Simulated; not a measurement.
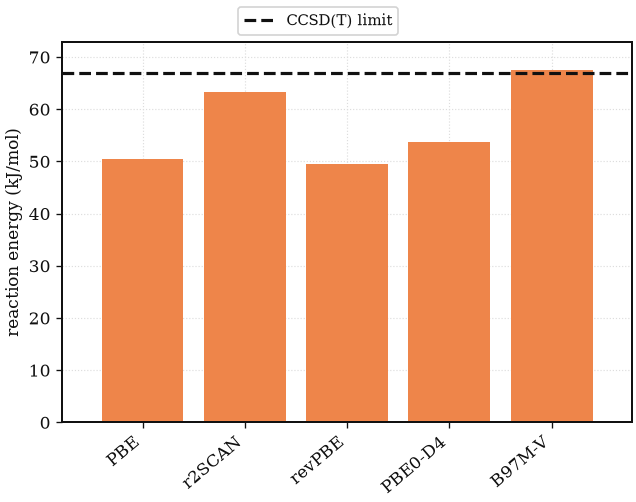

Electronic reaction energy of BSiN₂H₇O (NB(N)O[SiH3]) + SiPH₄F (F[SiH2]P) → Si₂PH₆F (F[SiH2]P[SiH3]) + BN₂H₅O (NB(N)O) (SMILES in brackets) at several levels (functionals in def2-TZVPP unless a basis is named), isolated molecules at PBE0-D4 triple-zeta geometries, minima by their frequencies, no zero-point or thermal terms. The line is frozen-core CCSD(T) at the basis limit (MP2 extrapolated from triple and quadruple zeta, plus CCSD(T) less MP2 in a smaller set). No dispersion term is added to PBE, r2SCAN and revPBE.

**What range do the values span, the line included?**

From 49.4 kJ/mol (revPBE) to 67.4 kJ/mol (B97M-V).

**Which level comes closest to the line (CCSD(T) limit), and which misses most?**

Closest B97M-V (67.4 kJ/mol), against 66.9 kJ/mol; farthest revPBE (49.4 kJ/mol).

Known limits of this run: one conformer of each flexible molecule.
